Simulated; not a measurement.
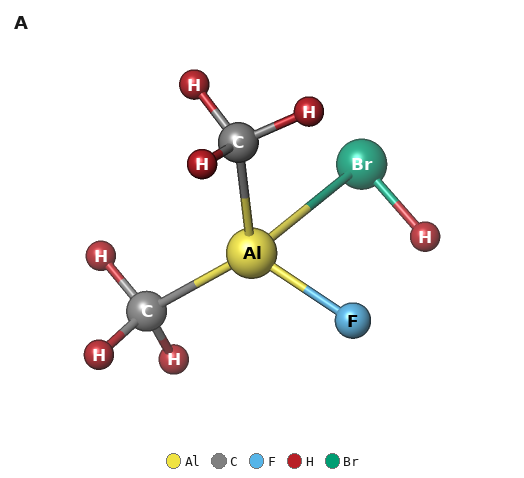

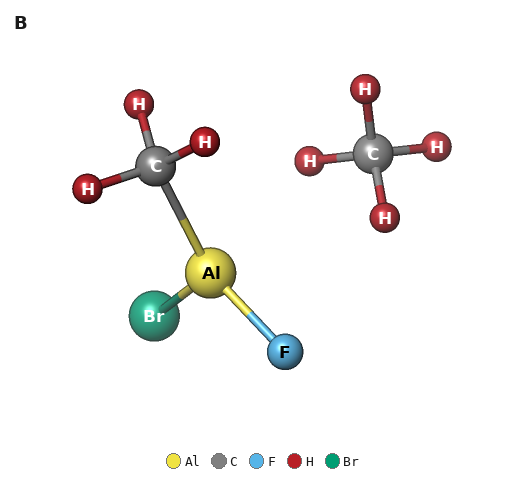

2 stationary structures of one formula. Geometries: PBE0-D4/def2-TZVP. Electronic energies: PBE-D4/STO-3G, without zero-point energy. Each is one conformer, not always the lowest.

### Which is lowest in energy, and by how much?

B is lowest (a minimum); A lies 35.4 kcal/mol above it (a minimum).

Give E(B) − E(A) in kcal/mol at these levels too: SPW92 (LDA)/def2-TZVPP; ωB97M-V/def2-TZVPP; CAM-B3LYP-D4/def2-TZVPP; RHF/STO-3G; SPW92 (LDA)/def2-SVP; r2SCAN0-D4/def2-TZVPP; direct RPA on PBE orbitals (frozen core)/def2-TZVPP; B97M-V/def2-TZVPP.

| level | E(B) − E(A) (kcal/mol) |
| --- | --- |
| SPW92 (LDA)/def2-TZVPP | −33.2 |
| ωB97M-V/def2-TZVPP | −36.3 |
| CAM-B3LYP-D4/def2-TZVPP | −36.5 |
| RHF/STO-3G | −39.4 |
| SPW92 (LDA)/def2-SVP | −33.0 |
| r2SCAN0-D4/def2-TZVPP | −38.0 |
| direct RPA on PBE orbitals (frozen core)/def2-TZVPP | −34.8 |
| B97M-V/def2-TZVPP | −37.0 |

Run times: 18 timed runs behind this (inputs of 12 atoms) needed 0.15 to 7.5 s of wall time each (median 2.7 s), on 8 threads of Arm Neoverse V1. Of these: PBE-D4/STO-3G (2 runs), 0.35 s each; B97M-V/def2-TZVPP (2 runs), 7.5 s each. Each time covers all that its run computed. The hosts were shared with other jobs. The program was a development build.
